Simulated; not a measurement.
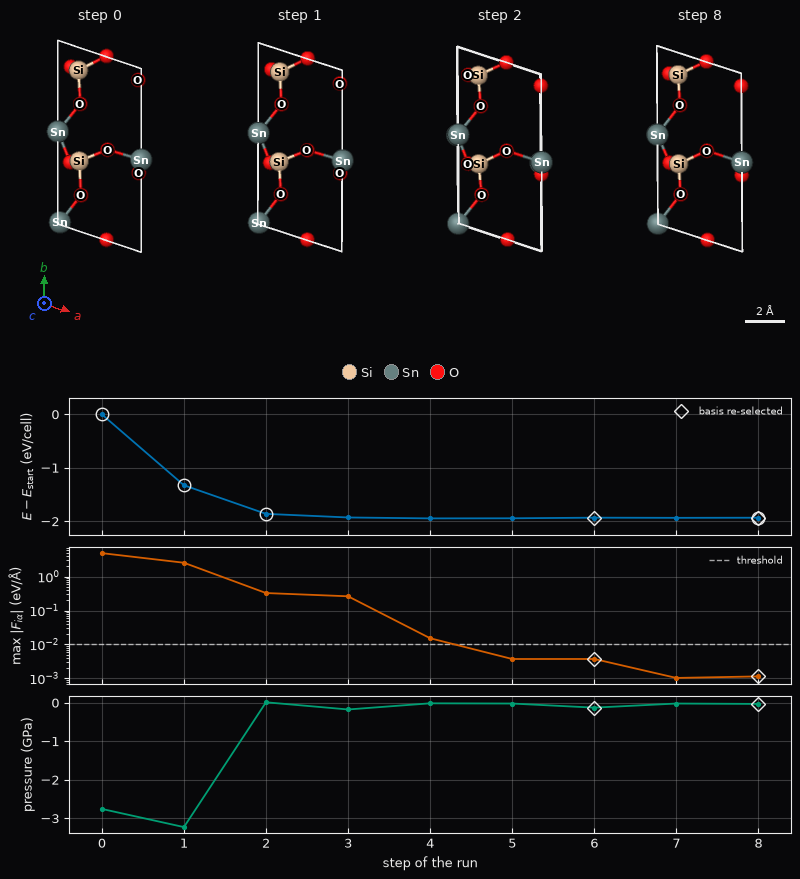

Frames of a relaxation of solid SiSnO4 (built on the BPO4-82 type type), marked on the history of the run. Style: ball-and-stick. Shown: the cell of the calculation, along the c axis.

Case: shaken.

Method: DFT, PBEsol, plane waves, PAW. (plane-wave cutoff 420 eV; k-point mesh 4 × 2 × 6; occupations fermi dirac; smearing width 0.05 eV; no spin polarisation; cell and atoms relaxed; force threshold 0.01 eV/Å; at most 120 steps)

**What happens along the run?**

The atom that moves furthest relative to the cell is an O atom (0.16 Å roughly along [3 0 1]). Largest moves by element: O 0.16 Å, Sn 0.13 Å, Si 0.08 Å. Cell: a 5.346 → 5.364 Å (+0.3 %), b 10.981 → 10.740 Å (−2.2 %), c 5.416 → 5.368 Å (−0.9 %), α 120.5° → 121.3°, β 122.0° → 121.3°, γ 88.0° → 87.8°. Volume −2.6 %. Near-neighbour distances that change, for instance: O–Si 1.814 → 1.633 Å, O–Si 1.782 → 1.633 Å, O–Sn 1.821 → 1.940 Å, O–Sn 1.858 → 1.940 Å. Among the angles between lasting bonds that change: O–Sn–O 124.0° → 115.1°, O–Si–O 115.8° → 107.3°, Si–O–Sn 123.8° → 132.0°. The space group (tolerance 0.01 Å) goes from P1 (No. 1) to I-4 (No. 82). The energy falls by 1.932 eV per cell of the calculation in 6 accepted moves (8 points after the start). The largest force component goes from 4.9 to 0.0011 eV/Å. Pressure: −2.75 GPa at the start and −0.03 GPa at the end. The SCF was repeated twice at an unchanged geometry on a basis and grid sized afresh for the cell, which shifted the energy by 11.5 meV per cell of the calculation at most. The run took 25 s on 1 × NVIDIA H100 80GB HBM3 with 2 threads of AMD EPYC 7R13 Processor (Zen 3) (shared host), peak memory 1.3 GiB. Energy changes below include the shifts from bases selected anew. From step 0 to 1: an O atom moves most (0.10 Å), volume −0.9 %, energy −1.325 eV per cell of the calculation. From step 1 to 2: an O atom moves most (0.15 Å), volume −2.2 %, energy −0.535 eV per cell of the calculation. From step 2 to 8: an O atom moves most (0.08 Å), volume +0.5 %, energy −72.0 meV per cell of the calculation.

```json
{"step": "0", "E − E(0), meV/atom": "0.00", "largest force component, eV/Å": "4.9140", "pressure, GPa": "-2.75", "volume, Å³/atom": "18.335", "note": ""}
{"step": "1", "E − E(0), meV/atom": "-110.41", "largest force component, eV/Å": "2.5597", "pressure, GPa": "-3.23", "volume, Å³/atom": "18.172", "note": ""}
{"step": "2", "E − E(0), meV/atom": "-154.97", "largest force component, eV/Å": "0.3273", "pressure, GPa": "0.01", "volume, Å³/atom": "17.771", "note": ""}
{"step": "3", "E − E(0), meV/atom": "-160.60", "largest force component, eV/Å": "0.2624", "pressure, GPa": "-0.17", "volume, Å³/atom": "17.794", "note": ""}
{"step": "4", "E − E(0), meV/atom": "-162.03", "largest force component, eV/Å": "0.0152", "pressure, GPa": "-0.01", "volume, Å³/atom": "17.858", "note": ""}
{"step": "5", "E − E(0), meV/atom": "-161.87", "largest force component, eV/Å": "0.0037", "pressure, GPa": "-0.02", "volume, Å³/atom": "17.918", "note": ""}
{"step": "6", "E − E(0), meV/atom": "-160.92", "largest force component, eV/Å": "0.0037", "pressure, GPa": "-0.12", "volume, Å³/atom": "17.918", "note": "same geometry, new basis"}
{"step": "7", "E − E(0), meV/atom": "-161.17", "largest force component, eV/Å": "0.0010", "pressure, GPa": "-0.02", "volume, Å³/atom": "17.855", "note": ""}
{"step": "8", "E − E(0), meV/atom": "-160.97", "largest force component, eV/Å": "0.0011", "pressure, GPa": "-0.03", "volume, Å³/atom": "17.855", "note": "same geometry, new basis"}
```
